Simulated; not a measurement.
**Single-point calculation, with input and output: NBrO**

NBrO, computed with BHLYP/def2-SVPD, RKS, dispersion D4.

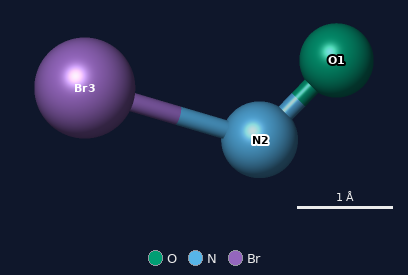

*The input geometry (ball-and-stick view, seen at a tilt; atoms are numbered from 1 in the order of the input).*

**Input file**
```yaml
crystal:
  periodic: [false, false, false]
  atoms:
    - symbol: O
      position_ang: [0.225910, 1.256850, 0.499310]
    - symbol: N
      position_ang: [0.376430, 0.941340, -0.610580]
    - symbol: Br
      position_ang: [-1.229460, 0.976410, -1.765950]
basis:
  gaussian:
    orbitals: def2-SVPD
    ghost_atoms: [{symbol: Cl, position_ang: [0.220810, -2.204820, 2.476620]}, {symbol: Br, position_ang: [0.790400, -2.914140, 0.550360]}]
hamiltonian:
  xc: {name: BHLYP}
  dispersion: d4
```

Hardware: 1 thread of Intel Xeon @ 2.70GHz, 189 GiB of memory available, shared host.

Launch command:
```bash
dft run in.yaml --threads 1 --pin off --max-ram 2610MiB --events-out events.jsonl --progress --plain --runs-dir runs
```

**Log**
```
Functional definition: BHLYP
  name "BHLYP"
  parameter a = 0.5
  exchange = (1 - a)*b88_x + a*exact_x
  correlation = lyp_c
1463 factors; their error is unknown
mean field evaluation 1: about -73565.4831 eV, gradient 2.8e1 eV
mean field evaluation 2: about -73562.8452 eV, gradient 5.0e1 eV
mean field evaluation 4: about -73566.8830 eV, gradient 3.0e0 eV
mean field evaluation 8: about -73566.9121 eV, gradient 6.6e-2 eV
mean field evaluation 16: about -73567.2667 eV, gradient 7.0e-5 eV
mean field -73567.26666117 eV, -2703.5471841137 hartree, gradient 7.0e-5 eV, S^2 0.000000; 0 other end points of the search recorded, 0 dependent functions left out
reference -73567.26683771 eV, -2703.5471906013 hartree; 25, 25 occupied and 127, 127 virtual orbitals, 1463 factors
Total energy: -73567.32750893 eV, -2703.5494202277 hartree
```

**Results in brief**

- outcome: converged
- total energy: −2703.549420 hartree
- SCF energy: −2703.547191 hartree
- dispersion energy: −0.002230 hartree
- basis functions: 152
- SCF solution under orbital rotations: stable
- wall time: 4.5 s
- peak memory: 0.29 GiB
